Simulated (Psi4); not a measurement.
**Molecular dynamics, with input and output: SiHClF2 (part 1 of 2)**

The run: molecular dynamics of SiHClF2. Method and program: wB97X-D/6-31G*, RKS (Psi4 1.11).

The geometry comes from this level: PBE0-D4/def2-TZVP.

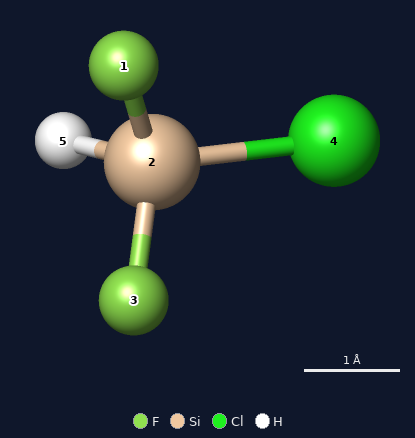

The input geometry (ball-and-stick view, seen at a tilt; atoms are numbered from 1 in the order of the input). Bond lengths as drawn: Cl–Si 2.02 Å, F–Si 1.58 Å and H–Si 1.46 Å.

Input (clf2hsi_ase.py):
```python
import numpy as np
from ase.calculators.psi4 import Psi4
from ase.io import read
from ase import units
from ase.md.velocitydistribution import MaxwellBoltzmannDistribution, Stationary
from ase.md.verlet import VelocityVerlet

atoms = read('clf2hsi.xyz')
calc = Psi4(atoms=atoms, method='wb97x-d', basis='6-31G*', memory='1600MB', num_threads=1, charge=0, multiplicity=1, label='calc')
atoms.calc = calc

MaxwellBoltzmannDistribution(atoms, temperature_K=100.0, rng=np.random.default_rng(212))
Stationary(atoms)
dyn = VelocityVerlet(atoms, 1.0 * units.fs)
def show():
    ep, ek = atoms.get_potential_energy(), atoms.get_kinetic_energy()
    print(f'step {dyn.nsteps:3d}  Epot {ep:14.6f}  Ekin {ek:9.6f}  Etot {ep + ek:14.6f} eV  T {atoms.get_temperature():7.1f} K')
dyn.attach(show)
dyn.run(15)
```

File clf2hsi.xyz:
```
5
ClF2HSi
F     -0.339600    -0.621400     1.420100
Si     0.095900    -0.000200     0.037800
F     -0.033500     1.566800     0.156500
Cl    -1.157500    -0.656000    -1.401500
H      1.484600    -0.363000    -0.254200
```

Hardware: 1 thread of Intel Xeon (Granite Rapids), 32 GiB of memory available, shared host.

Command:
```bash
python clf2hsi_ase.py
```

What the program printed:
```
gradient() will perform analytic gradient computation.

   => Loading Basis Set <=

    Name: 6-31G*
    Role: ORBITAL
    Keyword: BASIS

   => WB97X-D: Empirical Dispersion <=

    Chai and Head-Gordon Dispersion Correction

        s6 =       1.000000

         ---------------------------------------------------------
                                   SCF
                              RKS Reference
                        1 Threads,   1525 MiB Core
         ---------------------------------------------------------

  ==> Geometry <==

    Molecular point group: c1
    Full point group: C1

    Geometry (in Angstrom), charge = 0, multiplicity = 1:

       Center              X                  Y                   Z               Mass
    ------------   -----------------  -----------------  -----------------  -----------------
         F            0.045560687091    -0.596288343137     1.630615485007    18.998403162730
         SI           0.519824689369     0.062150474759     0.236381934555    27.976926534650
         F            0.418068811493     1.658043700324     0.304512282542    18.998403162730
         CL          -0.723760463711    -0.617148603153    -1.240110288404    34.968852682000
         H            1.942555197924    -0.326899020547    -0.012247693228     1.007825032230

  Running in c1 symmetry.

  Rotational constants: A =      0.22076  B =      0.11477  C =      0.08300 [cm^-1]
  Rotational constants: A =   6618.18231  B =   3440.80796  C =   2488.16826 [MHz]
  Nuclear repulsion =  226.966999968188105

  Charge       = 0
  Multiplicity = 1
  Electrons    = 50
  Nalpha       = 25
  Nbeta        = 25

  ==> Algorithm <==

  SCF Algorithm Type is DF.
  DIIS enabled.
  MOM disabled.
  Fractional occupation disabled.
  Guess Type is SAD.
  Energy threshold   = 1.00e-08
  Density threshold  = 1.00e-08
  Integral threshold = 1.00e-12

  ==> Primary Basis <==

  Basis Set: 6-31G*
    Blend: 6-31G*
    Number of shells: 30
    Number of basis functions: 70
    Number of Cartesian functions: 70
    Spherical Harmonics?: false
    Max angular momentum: 2

  ==> DFT Potential <==

   => LibXC <=

    Version 7.1.2

   => Composite Functional: WB97X-D <=

    wB97X-D Hyb-GGA Exchange-Correlation Functional

    Deriv               =              1
    GGA                 =           TRUE
    Meta                =          FALSE

    Exchange Hybrid     =           TRUE
    MP2 Hybrid          =          FALSE

   => Exchange-Correlation Functionals <=

    1.0000   wB97X-D range-separated functional

   => Exact (HF) Exchange <=

    0.7780            HF,LR [omega = 0.2000]
    0.2220               HF

   => LibXC Density Thresholds  <==

    XC_HYB_GGA_XC_WB97X_D:  1.00E-14

   => Molecular Quadrature <=

    Radial Scheme          =       TREUTLER
    Pruning Scheme         =           NONE
    Nuclear Scheme         =       TREUTLER

    Blocking Scheme        =         OCTREE
    BS radius alpha        =              1
    Pruning alpha          =              1
    Radial Points          =             75
    Spherical Points       =            302
    Total Points           =         108109
    Total Blocks           =            890
    Max Points             =            256
    Max Functions          =             68
    Weights Tolerance      =       1.00E-15

   => Loading Basis Set <=

    Name: (6-31G* AUX)
    Role: JKFIT
    Keyword: DF_BASIS_SCF

  ==> Integral Setup <==

  DFHelper Memory: AOs need 0.051 GiB; user supplied 0.941 GiB.
  SCF_SUBTYPE=INCORE selected. In-core MEM_DF algorithm will be used.
  Using in-core AOs.

  ==> MemDFJK: Density-Fitted J/K Matrices <==

    J tasked:                   Yes
    K tasked:                   Yes
    wK tasked:                  Yes
    Omega:                2.000E-01
    Memory [MiB]:               963
    Algorithm:                 Core
    Schwarz Cutoff:           1E-12
    Mask sparsity (%):       1.2653
    Fitting Condition:        1E-10

   => Auxiliary Basis Set <=

  Basis Set: (6-31G* AUX)
    Blend: CC-PVDZ-JKFIT
    Number of shells: 129
    Number of basis functions: 447
    Number of Cartesian functions: 447
    Spherical Harmonics?: false
    Max angular momentum: 3

  Cached 100.0% of DFT collocation blocks in 0.176 [GiB].

  Minimum eigenvalue in the overlap matrix is 6.0280941960E-03.
  Reciprocal condition number of the overlap matrix is 1.1081030059E-03.
    Using symmetric orthogonalization.

  ==> Pre-Iterations <==

  SCF Guess: Superposition of Atomic Densities via on-the-fly atomic UHF (no occupation information).

   -------------------------
    Irrep   Nso     Nmo
   -------------------------
     A         70      70
   -------------------------
    Total      70      70
   -------------------------

  ==> Iterations <==

                           Total Energy        Delta E     RMS |[F,P]|

   @DF-RKS iter SAD:  -949.46766954159727   -9.49468e+02   0.00000e+00
   @DF-RKS iter   1:  -949.97039392339559   -5.02724e-01   6.92197e-03 DIIS/ADIIS
   @DF-RKS iter   2:  -949.95829077030692    1.21032e-02   7.95230e-03 DIIS/ADIIS
   @DF-RKS iter   3:  -950.05082791699635   -9.25371e-02   3.35661e-04 DIIS/ADIIS
   @DF-RKS iter   4:  -950.05111832604564   -2.90409e-04   1.31549e-04 DIIS/ADIIS
   @DF-RKS iter   5:  -950.05116665596734   -4.83299e-05   1.95463e-05 DIIS
   @DF-RKS iter   6:  -950.05116803775616   -1.38179e-06   7.33892e-06 DIIS
   @DF-RKS iter   7:  -950.05116816010957   -1.22353e-07   3.14771e-06 DIIS
   @DF-RKS iter   8:  -950.05116817943042   -1.93209e-08   8.72719e-07 DIIS
   @DF-RKS iter   9:  -950.05116818145029   -2.01987e-09   8.07823e-08 DIIS
   @DF-RKS iter  10:  -950.05116818149463   -4.43379e-11   1.60455e-08 DIIS
   @DF-RKS iter  11:  -950.05116818149634   -1.70530e-12   3.11542e-09 DIIS
  Energy and wave function converged.

  ==> Post-Iterations <==

   Electrons on quadrature grid:
      Ntotal   =   50.0000090280 ; deviation = 9.028e-06

    Orbital Energies [Eh]
    ---------------------

    Doubly Occupied:

       1A   -101.731579     2A    -66.414146     3A    -24.851609
       4A    -24.847327     5A     -9.606089     6A     -7.352334
       7A     -7.345832     8A     -7.345821     9A     -5.516416
      10A     -3.862755    11A     -3.862522    12A     -3.859479
      13A     -1.321539    14A     -1.304080    15A     -0.952807
      16A     -0.680301    17A     -0.601396    18A     -0.582656
      19A     -0.575119    20A     -0.536801    21A     -0.526939
      22A     -0.522983    23A     -0.469592    24A     -0.436590
      25A     -0.433632

    Virtual:

      26A      0.095118    27A      0.108526    28A      0.112822
      29A      0.195291    30A      0.235110    31A      0.270289
      32A      0.361973    33A      0.370488    34A      0.466801
      35A      0.540192    36A      0.553899    37A      0.602677
      38A      0.618553    39A      0.641955    40A      0.725978
      41A      0.824351    42A      0.910513    43A      0.931150
      44A      0.956592    45A      0.995539    46A      1.024604
      47A      1.144778    48A      1.275713    49A      1.303564
      50A      1.312412    51A      1.347245    52A      1.384735
      53A      1.408656    54A      1.456391    55A      1.606695
      56A      1.772923    57A      1.887036    58A      1.892407
      59A      1.906443    60A      1.911130    61A      1.917593
      62A      2.078914    63A      2.082404    64A      2.263940
      65A      2.842402    66A      2.959852    67A      2.975749
      68A      4.044190    69A      4.293059    70A      4.414377

    Final Occupation by Irrep:
              A
    DOCC [    25 ]
    NA   [    25 ]
    NB   [    25 ]

  @DF-RKS Final Energy:  -950.05116818149634

   => Energetics <=

    Nuclear Repulsion Energy =            226.9669999681881052
    One-Electron Energy =               -1767.8963550630380723
    Two-Electron Energy =                 641.9167683520252012
    DFT Exchange-Correlation Energy =     -51.0375085154019956
    Empirical Dispersion Energy =          -0.0010729232694266
    VV10 Nonlocal Energy =                  0.0000000000000000
    Total Energy =                       -950.0511681814963367

Computation Completed

Properties will be evaluated at   0.000000,   0.000000,   0.000000 [a0]

Properties computed using the SCF density matrix

 Multipole Moments:

 ------------------------------------------------------------------------------------
     Multipole            Electronic (a.u.)      Nuclear  (a.u.)        Total (a.u.)
 ------------------------------------------------------------------------------------

 L = 1.  Multiply by 2.5417464519 to convert [e a0] to [Debye]
 Dipole X            :         -1.5580618            2.0576065            0.4995447
 Dipole Y            :          0.6509647           -0.7417561           -0.0907914
 Dipole Z            :          0.6209104           -0.6966014           -0.0756911
 Magnitude           :                                                    0.5133392

 ------------------------------------------------------------------------------------

	total time  =          3 seconds =       0.05 minutes

         ------------------------------------------------------------
                                   SCF GRAD
         ------------------------------------------------------------

  ==> Geometry <==

    Molecular point group: c1
    Full point group: C1

    Geometry (in Angstrom), charge = 0, multiplicity = 1:

       Center              X                  Y                   Z               Mass
    ------------   -----------------  -----------------  -----------------  -----------------
         F            0.045560687091    -0.596288343137     1.630615485007    18.998403162730
         SI           0.519824689369     0.062150474759     0.236381934555    27.976926534650
         F            0.418068811493     1.658043700324     0.304512282542    18.998403162730
         CL          -0.723760463711    -0.617148603153    -1.240110288404    34.968852682000
         H            1.942555197924    -0.326899020547    -0.012247693228     1.007825032230

  Nuclear repulsion =  226.966999968188105

  ==> Basis Set <==
```

Time and hardware: the Psi4 run behind this (5 atoms in its input) took 49 s of wall time on one thread of Intel Xeon 6975P-C (Granite Rapids). The machine was shared with other jobs, which can slow a run.
